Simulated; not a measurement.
## Run report: CmBi, single-point calculation

The run: single-point calculation of CmBi (4 atoms in the cell). Method and program: DFT r2SCAN, scalar-relativistic, plane waves, PAW, spin-polarised.

It belongs to a series of runs on one base structure; here: antiferromagnetic, doubled cell, propagation vector (0, 1/2, 1/2). Figures and captions count atoms from 1; the log counts them from 0 in places.

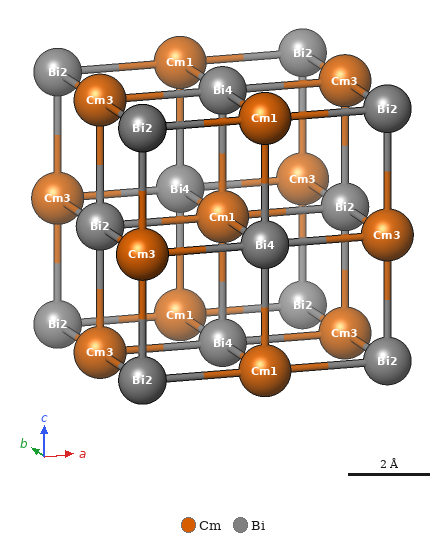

**Figure 1.** The structure (ball-and-stick view of the cell 2 times as large as that of the calculation, set on its symmetry axes, seen slightly off an axis; atoms are numbered from 1 in the order of the input). Near neighbours in the crystal (not all of them lie inside the picture): Cm has 6 Bi at 3.22 Å; Bi has 6 Cm at 3.22 Å.

**Key numbers**

```tsv
quantity	value
outcome	converged
space group (tolerance 0.01 Å)	Fm-3m (225)
electrons treated	66
free energy	−57224.7425 eV
Fermi energy	11.948 eV
gap on the k-point mesh	none (metallic)
net moment of the cell	0.00 μB
integrated absolute moment	14.33 μB
pressure	0.07 GPa
largest force (length of the vector)	under 0.001 eV/Å
hardware	2 threads of an Arm (aarch64) CPU, shared host
wall time	51 s (CPU time 98 s)
peak memory	1.1 GiB
```

**Remarks**

The electronic state found may not be the lowest one. The program warns: another magnetic order may lie lower; no lower state was ruled out. Spin–orbit coupling is left out, which matters for Bi and Cm.

**Input file**
```yaml
crystal:
  lattice:
    - [0.0, 3.222917702, 3.222917702]
    - [6.445835404, 3.222917702, 3.222917702]
    - [6.445835404, 6.445835404, 0.0]
  atoms:
    - { symbol: Cm, position: [0.5, 0.5, 0.0], spin: 7.0 }
    - { symbol: Bi, position: [0.0, 0.0, 0.0] }
    - { symbol: Cm, position: [0.5, 0.5, 0.5], spin: -7.0 }
    - { symbol: Bi, position: [0.0, 0.0, 0.5] }
basis:
  ecutwfc: 500
  ecutrho_ratio: 4
kpoints:
  mp_grid: { grid: [10, 10, 5] }
hamiltonian:
  xc: r2scan
scf:
  occupations: { method: gaussian, width: 0.05 }
output:
  forces: true
  stress: true
  eigenvalues: true
  populations: true
magnetization:
  spin_polarized: true
```

Run as:
```bash
dft run input.yaml --threads 2 --pin off --max-ram 2662MiB --backend cpu --events-out ev --progress --plain --runs-dir out
```

**Log**
```
basis.fft_grid_basis auto: the FFT boxes are laid along the combinations [[1, 0, 0], [0, 1, -1], [-1, 1, 0]] of the cell's own vectors, 4.558, 4.558 and 6.446 Å long. The dense box has 36×36×48 points. Along the cell's own vectors, as sized, it would have 36×60×72, 2.50 times as many. basis.fft_grid_basis: typed keeps the cell's own vectors: state it where this run's energies or levels are differenced outside the engine with another run's, or held beside a run that keeps those vectors.
Cm: projections on atomic orbitals take those of the free atom [Xe 4f14 5d10] 5f7 6s2 6p6 6d1 7s2, of charge +0.00 (hamiltonian.pseudopotentials.projection_atoms); the dataset's partial waves leave at most 1.5e-4 of an orbital's norm unspanned inside its sphere
Engine: dft, aarch64-unknown-linux-gnu
Pseudopotentials: kind: paw
Pseudopotential: Cm, paw, valence charge 18, recommended cutoff 500 eV (meta_gga), Cm.paw
Pseudopotential: Bi, paw, valence charge 15, recommended cutoff 500 eV (meta_gga), Bi.paw
Functional definition: r2SCAN
  parameter k0 = 0.174
  parameter k1 = 0.065
  parameter a1 = 4.9479
  exchange = r2scan_x(k0 = k0, k1 = k1, a1 = a1)
  correlation = r2scan_c
Crystal: 4 atoms, lattice volume = 133.908 Å³
Basis set: ecut = 500 eV, 3411 PW (Γ), FFT grids on a1, a2−a3, −a1+a2, exchange–correlation on 144×144×192 points (64 copies of the dense FFT grid, shifted against one another)
Bands: 48, of which v1, the nominal top of the filled ones, is band 33 counted from 1 (32 counted from 0)
Symmetry: 16 space group operations
Space group: P4/mmm (ITA 123), of the structure as read, at distance tolerance 5.1e-5 Å
Magnetic group: BNS 123.350 (UNI 1010), of the structure as read, at distance tolerance 5.1e-5 Å
k-points: 63 of 500
Non-local potential: Cm, projectors of the file, l = 0: 3, l = 1: 2, l = 2: 2, l = 3: 3
Non-local potential: Bi, projectors of the file, l = 0: 2, l = 1: 2, l = 2: 2, l = 3: 2
PAW form: soft (Blöchl's): semilocal exchange-correlation on the pseudo side does not see the compensation charge
PAW frozen core: Cm, regenerated for the run's functional (the file was generated under x = pbe(κ = 0.804, μ = 0.2195149727645171), c = pbe(β = 0.06672455060314922))
PAW frozen core: Bi, regenerated for the run's functional (the file was generated under x = pbe(κ = 0.804, μ = 0.2195149727645171), c = pbe(β = 0.06672455060314922))
PAW one-centre angular grid: Cm, 2702 points (default); XC on 160 Gauss nodes
PAW one-centre angular grid: Bi, 590 points (default); XC on 160 Gauss nodes
Initial density: superposition of atomic densities (chi_scale 0.1, normalization cell)
Starting moments: Σ|m| = 14 μB on 2 of 4 sites
Starting magnetic order: antiferromagnet; a translation exchanges its spin sublattices: spin-degenerate at every k-point
Initial wavefunctions: pseudopotential atomic-orbital guess
Functional: x = r2scan, c = r2scan; τ floored in thin density (d = 2e-4 eV/Å³)
iter 1 solved again at ethr=1.98e-3 eV; its pass at ethr=3.10e-3 eV (dr2=1.31e0 eV) is discarded
SCF iter   1: F=—  HF=-57224.496248 eV  |F-HF|=—  |Δ(HF+E_count)|=         —  Δρ=1.50e-2 (↑1.50e-2 ↓1.50e-2)  dr2=1.28e0  dr2_τ=1.31e-2  dr2_m=1.04e-1  M=0.000 μB ∫|m|=14.244 μB  β_m=0.30  ethr=1.98e-3  ⟨swp⟩=1.5  Hψ=15225  notcnv=0
Mixer restart at iter 1: flushing history
preconditioner: auto → Resta (q_TF=auto, 2.425 Å⁻¹)  ε∞=3.5  [insulator: Δε(μ)=0.062 eV  Ē_g=16.030 eV  σ=0.050 eV  W_gap=0.50  n_scr=36 (ndim 8)  ℏωp=25.3 eV  f_vac=0.000  D(μ)=0.33/eV (n_scr^D=0)  ε∞_Penn≈3.5]
spin=Collinear: Resta preconditioning applied to the charge; magnetization (m = ρ↑ − ρ↓) channel mixes plain (no charge-response kernel on spin).
SCF iter   2: F=—  HF=-57224.664487 eV  |F-HF|=—  |Δ(HF+E_count)|=   1.68e-1  Δρ=1.12e-2 (↑1.12e-2 ↓1.12e-2)  dr2=7.14e-1  dr2_τ=3.15e-3  dr2_m=5.10e-2  M=0.000 μB ∫|m|=14.269 μB  β_m=0.30  ethr=1.94e-3  ⟨swp⟩=2.0  Hψ=4025  notcnv=0  defer=1  κ⁻¹=1.0e0(r=1)
preconditioner: auto → Kerker (q_TF=auto, 2.425 Å⁻¹)  [metal: Δε(μ)=0.069 eV  Ē_g=15.984 eV  σ=0.050 eV  W_gap=0.50  n_scr=36 (ndim 8)  ℏωp=25.3 eV  f_vac=0.000  D(μ)=0.28/eV (n_scr^D=0)]
spin=Collinear: Kerker preconditioning applied to the charge; magnetization (m = ρ↑ − ρ↓) channel mixes plain (no charge-response kernel on spin).
SCF iter   3: F=—  HF=-57224.706725 eV  |F-HF|=—  |Δ(HF+E_count)|=   4.22e-2  Δρ=3.00e-3 (↑3.00e-3 ↓3.00e-3)  dr2=3.47e-2  dr2_τ=5.52e-4  dr2_m=1.28e-3  M=0.000 μB ∫|m|=14.342 μB  β_m=0.30  ethr=1.08e-3  ⟨swp⟩=3.0  Hψ=5303  notcnv=0  defer=6  κ⁻¹=2.6e-2(r=2)
SCF iter   4: F=—  HF=-57224.722790 eV  |F-HF|=—  |Δ(HF+E_count)|=   1.61e-2  Δρ=2.00e-3 (↑2.00e-3 ↓2.00e-3)  dr2=1.76e-2  dr2_τ=1.62e-4  dr2_m=6.89e-5  M=0.000 μB ∫|m|=14.341 μB  β_m=0.30  ethr=5.25e-5  ⟨swp⟩=2.2  Hψ=5410  notcnv=0  defer=291  κ⁻¹=3.6e-3(r=3)
SCF iter   5: F=—  HF=-57224.741416 eV  |F-HF|=—  |Δ(HF+E_count)|=   1.86e-2  Δρ=9.17e-4 (↑9.17e-4 ↓9.17e-4)  dr2=2.32e-3  dr2_τ=2.43e-5  dr2_m=4.70e-4  M=0.000 μB ∫|m|=14.327 μB  β_m=0.30  ethr=2.67e-5  ⟨swp⟩=2.0  Hψ=5494  notcnv=0  defer=425  κ⁻¹=2.7e-4(r=4)
SCF iter   6: F=—  HF=-57224.742612 eV  |F-HF|=—  |Δ(HF+E_count)|=   1.20e-3  Δρ=6.25e-4 (↑6.25e-4 ↓6.25e-4)  dr2=8.68e-4  dr2_τ=7.53e-6  dr2_m=3.34e-4  M=0.000 μB ∫|m|=14.325 μB  β_m=0.30  ethr=3.51e-6  ⟨swp⟩=2.0  Hψ=3965  notcnv=0  defer=428  κ⁻¹=2.0e-4(r=5)
SCF iter   7: F=—  HF=-57224.742275 eV  |F-HF|=—  |Δ(HF+E_count)|=   3.37e-4  Δρ=1.69e-4 (↑1.69e-4 ↓1.69e-4)  dr2=2.11e-4  dr2_τ=1.53e-6  dr2_m=4.00e-6  M=0.000 μB ∫|m|=14.321 μB  β_m=0.30  ethr=1.32e-6  ⟨swp⟩=2.0  Hψ=5450  notcnv=0  defer=428  κ⁻¹=4.0e-5(r=6)
SCF iter   8: F=—  HF=-57224.742373 eV  |F-HF|=—  |Δ(HF+E_count)|=   9.82e-5  Δρ=1.37e-4 (↑1.37e-4 ↓1.37e-4)  dr2=8.95e-5  dr2_τ=7.55e-7  dr2_m=1.02e-6  M=0.000 μB ∫|m|=14.321 μB  β_m=0.30  ethr=3.20e-7  ⟨swp⟩=2.0  Hψ=3892  notcnv=0  defer=428  κ⁻¹=2.6e-5(r=7)
SCF iter   9: F=—  HF=-57224.742508 eV  |F-HF|=—  |Δ(HF+E_count)|=   1.35e-4  Δρ=8.11e-5 (↑8.11e-5 ↓8.11e-5)  dr2=2.80e-5  dr2_τ=1.21e-7  dr2_m=1.38e-6  M=0.000 μB ∫|m|=14.323 μB  β_m=0.30  ethr=1.36e-7  ⟨swp⟩=2.0  Hψ=5029  notcnv=0  defer=428  κ⁻¹=1.4e-6(r=8)
SCF iter  10: F=—  HF=-57224.742515 eV  |F-HF|=—  |Δ(HF+E_count)|=   6.60e-6  Δρ=3.54e-5 (↑3.54e-5 ↓3.54e-5)  dr2=3.31e-6  dr2_τ=2.75e-8  dr2_m=5.04e-7  M=0.000 μB ∫|m|=14.324 μB  β_m=0.30  ethr=4.25e-8  ⟨swp⟩=2.0  Hψ=4788  notcnv=0  defer=428  κ⁻¹=8.7e-8(r=8)
SCF iter  11: F=—  HF=-57224.742518 eV  |F-HF|=—  |Δ(HF+E_count)|=   2.89e-6  Δρ=2.71e-5 (↑2.71e-5 ↓2.71e-5)  dr2=1.13e-6  dr2_τ=1.13e-8  dr2_m=5.27e-7  M=0.000 μB ∫|m|=14.324 μB  β_m=0.30  ethr=5.02e-9  ⟨swp⟩=2.0  Hψ=4977  notcnv=0  defer=428  κ⁻¹=3.9e-6(r=8)
SCF iter  12: F=—  HF=-57224.742521 eV  |F-HF|=—  |Δ(HF+E_count)|=   2.80e-6  Δρ=7.12e-6 (↑7.12e-6 ↓7.12e-6)  dr2=1.23e-7  dr2_τ=2.41e-9  dr2_m=9.96e-9  M=0.000 μB ∫|m|=14.324 μB  β_m=0.30  ethr=1.71e-9  ⟨swp⟩=2.0  Hψ=5104  notcnv=0  defer=428  κ⁻¹=3.4e-6(r=8)
SCF iter  13: F=—  HF=-57224.742521 eV  |F-HF|=—  |Δ(HF+E_count)|=   7.84e-8  Δρ=4.57e-6 (↑4.57e-6 ↓4.57e-6)  dr2=5.85e-8  dr2_τ=5.95e-10  dr2_m=2.19e-9  M=0.000 μB ∫|m|=14.324 μB  β_m=0.30  ethr=1.86e-10  ⟨swp⟩=2.0  Hψ=4158  notcnv=0  defer=428  κ⁻¹=2.7e-6(r=8)
SCF iter  14: F=-57224.742521 eV  HF=-57224.742521 eV  |F-HF|=8.32e-9  |Δ(HF+E_count)|=   1.68e-8  Δρ=1.75e-6 (↑1.75e-6 ↓1.75e-6)  dr2=8.65e-9  dr2_τ=1.66e-10  dr2_m=3.08e-10  M=0.000 μB ∫|m|=14.324 μB  ethr=8.86e-11  ⟨swp⟩=7.5  Hψ=13696  notcnv=0
SCF 1 converged in 14 iterations: F = -57224.742521 eV  dr2 = 8.65e-9
  greatest PAW one-centre occupation: 0.993 electrons in one spin orbital (limit 2), on the Cm atom at site 2 (counted from 0), in its partial waves of l = 0
```

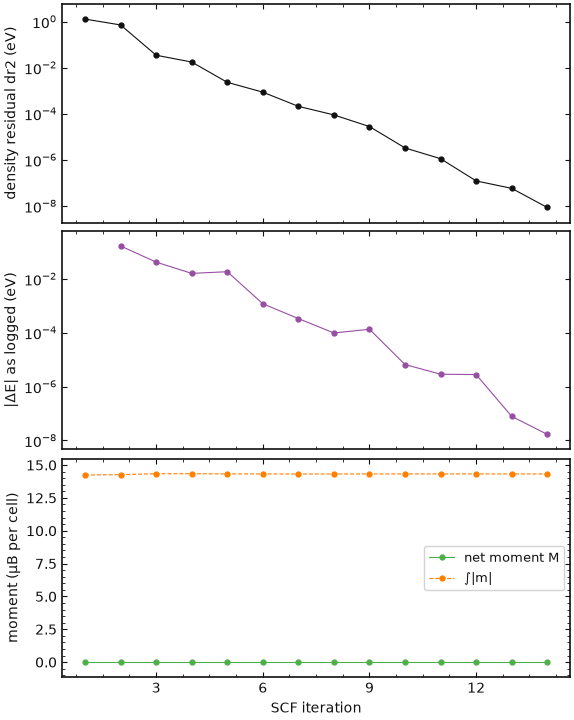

**Figure 2.** Convergence of the self-consistent field: density residual dr2, size of the energy change and magnetic moment against the SCF iteration. The residual falls at every step. The net moment stays at 0.0 μB per cell.

```
WARN: an SCF from ferromagnetic starting moments (-7.00, 0.00, -7.00, 0.00 Bohr magnetons, atom by atom) was not made, by what the run has read of turns of its moments that order reads lower: the deck asks for what bars it, or types moments that do (magnetization.spin_polarized, in the input reference, names some of the keys), or the run goes by scf.lower_state_search: light, the default, which as a rule tries one only behind a close that has lost an order of both signs, or on which an open d or half-filled 4f shell of a PAW file has lost a moment that was set nearer to Hund's than to what is left; or, under a Hubbard U, one that names an f shell that the input leaves bare beside given moments, or a larger moment for a shell of low spin that is given one. standard, with a start from the atoms, tries one behind each close (in a relaxation, ahead of its steps or at their end). To set out from that order, type those moments (crystal.atoms[].spin; where shells were raised to Hund's moment, beside crystal.symmetry.detect: false) under scf.lower_state_search: light. The bands of the close that named these starting moments, or of the one ahead of a search that led to it (under cold or Methfessel-Paxton smearing those of the Gaussian ahead of it) read a cost of -17.18 meV for the turn to them, carried on from a small turn
this state was not tested for a lower state beside it, because the mixer in use, unlike msr1, does not test its closes by its own steps (another_mixer; see scf.mixing.algorithm and scf.lower_state_search)
SCF converged after 14 iterations
Magnetization: 0.0000 μB (33.0000 up, 33.0000 down)
Absolute magnetization: 14.3264 μB (∫|ρ↑−ρ↓|, with the PAW one-centre terms)
Spin contamination: 7.0553 ħ² per cell (⟨S²⟩ above its minimum at these occupations)
Per-site moments (μB) at R_I (Å): [(6.897603845332136, 1.3294535520750002), (0.041101616183560875, 1.3294535520750002), (-6.897603845332136, 1.3294535520750002), (-0.041101616183560875, 1.3294535520750002)]
Free energy (F): -57224.742521 eV
Harris-Foulkes:  -57224.742521 eV  (|F-HF|=8.32e-9)
Internal energy: -57224.742143 eV  (E = F + TS)
E sigma→0 (E₀):  -57224.742332 eV
Entropy (-TS):   -0.000378 eV (-0.094 meV/atom)
Fermi energy:    11.947522 eV
--- Per-component energies (eV) ---
  E_band       = -250.557645
  E_kinetic    = 1313.621545
  E_local      = -6903.497533  (includes V_loc(G=0)·N_el)
  E_nonlocal   = 2686.478132
  E_hartree    = 2448.357377
  E_xc         = -608.558411
  E_vxc        = -724.239382  (∫ρ·V_xc dr)
  E_paw        = -49226.892603  (= ΣΔE_a)
  E_vpaw       = -1565.574519  (= ΣTr[D̂ρ^β])
  E_aug_tail   = -0.000487  (compensation charges beyond the density's cutoff)
  E_vtau       = 45.936868  (kinetic-family band-sum trace: ∫τ·v_τ [+ j·A + Jᵃ·Aᵃ] dr)
  E_ewald      = -6937.618593
  E_core_change = 3.368430  (= ΣΔE_core)
  E_smearing   = -0.000378  (= −TS)
  E_closure    = 0.000000  (closes the sum)
  Σ components = -57224.742521   (vs F -57224.742521, Δ=0.00e0)
--- Forces (eV/Å), atoms counted from 1 ---
  atom   1  Cm     0.00000000    -0.00000000     0.00000000
  atom   2  Bi     0.00000000     0.00000000     0.00000000
  atom   3  Cm     0.00000000     0.00000000     0.00000000
  atom   4  Bi     0.00000000     0.00000000     0.00000000
  max |Σ_I F_I| component: 4.58e-29 eV/Å
--- Stress (GPa, compression-positive) ---
        0.244331       0.000000       0.000000
        0.000000      -0.015982      -0.000000
        0.000000       0.000000      -0.015982
  P = ⅓ Tr σ = 0.0708 GPa (0.708 kbar)
--- Band table (eV; the first three rows and the last of 126) ---
  k-point 0 ↑: bands = ["-41.9771", "-37.4179", "-11.2558", "-11.2316", "-11.2316", "-10.6178", "-10.6146", "-10.6107", "-10.6050", "-10.5650", "-10.5553", "-10.5553", "-10.5511", "-10.5383", "-10.5383", "-8.2674", "-8.2172", "-8.2172", "0.4119", "1.2361", "7.8986", "7.8986", "7.9316", "8.0303", "8.0303", "8.0351", "8.0387", "9.5024", "11.2751", "11.2751", "11.7771", "12.1216", "12.2615", "12.2615", "13.2257", "13.3556", "13.4074", "13.4074", "13.5792", "13.5792", "13.6399", "13.9538", "14.0698", "14.2221", "14.2327", "14.3260", "14.3260", "14.8256"]
  k-point 1 ↑: bands = ["-41.9769", "-37.4176", "-11.3048", "-11.2864", "-11.2581", "-10.6405", "-10.6217", "-10.5841", "-10.5621", "-10.5547", "-10.5537", "-10.5410", "-10.5397", "-10.5375", "-10.5204", "-8.2631", "-8.2467", "-8.1766", "0.6711", "1.3777", "7.8952", "7.9399", "7.9405", "8.0066", "8.0294", "8.0359", "8.0414", "9.6016", "9.7363", "10.5205", "10.8422", "11.3257", "11.5904", "12.6828", "13.0656", "13.2317", "13.3654", "13.4177", "13.4535", "13.4670", "13.5984", "13.7158", "14.3841", "14.5192", "14.8174", "15.8670", "16.0535", "16.2895"]
  k-point 2 ↑: bands = ["-41.9766", "-37.4171", "-11.3975", "-11.3652", "-11.2619", "-10.6774", "-10.6358", "-10.5601", "-10.5567", "-10.5557", "-10.5499", "-10.5431", "-10.5343", "-10.5136", "-10.4077", "-8.2926", "-8.2562", "-8.1121", "1.2309", "1.5347", "7.9110", "7.9519", "7.9542", "8.0103", "8.0315", "8.0461", "8.0516", "8.3995", "8.9542", "9.9496", "10.1670", "10.5223", "10.6550", "13.0474", "13.1807", "13.1871", "13.3333", "13.3767", "13.3791", "13.4573", "14.2261", "14.3429", "14.8550", "15.5586", "15.5660", "15.7204", "16.1901", "16.3732"]
  k-point 62 ↓: bands = ["-41.9762", "-37.4164", "-11.2799", "-11.2799", "-11.2463", "-10.6159", "-10.6102", "-10.6066", "-10.6050", "-10.5608", "-10.5608", "-10.5452", "-10.5384", "-10.5384", "-10.5325", "-8.2910", "-8.2910", "-8.2549", "1.2040", "1.2683", "7.9572", "7.9572", "7.9641", "7.9693", "8.0175", "8.0175", "8.0756", "9.5006", "9.5006", "11.2232", "11.3316", "11.3316", "11.4355", "11.8378", "11.8378", "13.2827", "13.2827", "13.3746", "13.6225", "13.6353", "13.6353", "13.6955", "13.9042", "14.9175", "14.9521", "15.4661", "15.7112", "16.5555"]
--- Löwdin populations: 4 sites ---
  site symbol       q [e]    m [muB]
     0     Cm     17.5976     7.1368
     1     Bi     15.3625     0.0775
     2     Cm     17.5976    -7.1368
     3     Bi     15.3625    -0.0775
  spilling = 0.001209 (of n_electrons = 66.000000)
```

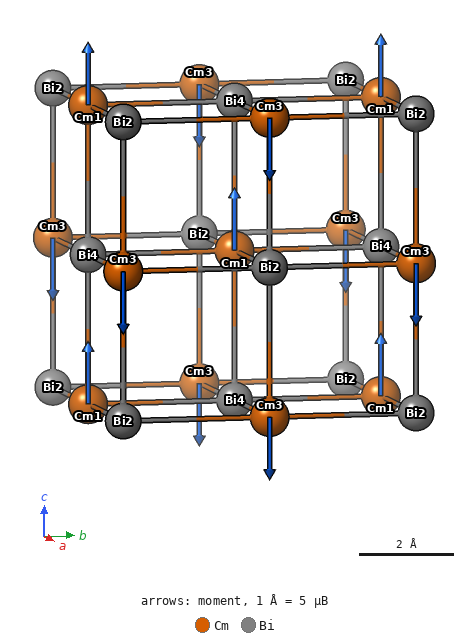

**Figure 3.** Magnetic moments of the sites as blue arrows (ball-and-stick view of the cell 2 times as large as that of the calculation, set on its symmetry axes, seen slightly off an axis; atoms are numbered from 1 in the order of the input); small moments hardly show. The run is collinear, so the axis drawn is arbitrary. Site moments: Cm1 (6.90 μB); Cm3 (−6.90 μB). They are counted near the atoms and needn't add up to the moment of the cell.

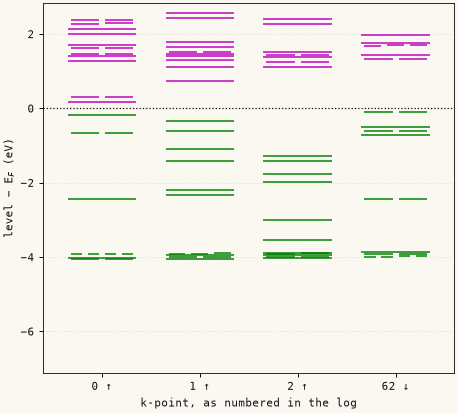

**Figure 4.** Kohn–Sham levels near the Fermi level (dotted) at the few k-points that the log prints; levels within 0.02 eV of each other stand side by side. The system is metallic on the full mesh.
